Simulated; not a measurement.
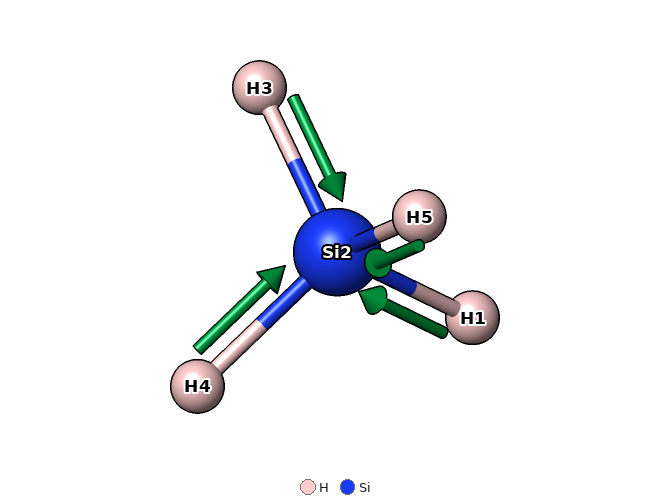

The arrows show one normal mode. Harmonic vibrations computed with RKS PBE0-D4/def2-TZVP at a stationary point of the same level.

What kind of motion is it?

Answer. Mostly in-phase stretching of 4 Si–H bonds.

Estimate its harmonic wavenumber.

Answer. 2236 cm⁻¹; it is mode 6 of 9 counted from the lowest.

A run of the PBE0-D4/def2-TZVP vibrational analysis behind this (5 atoms in its input) took 5 s of wall time on 4 threads of Arm Neoverse V1. The host was shared, and the program was a development build.
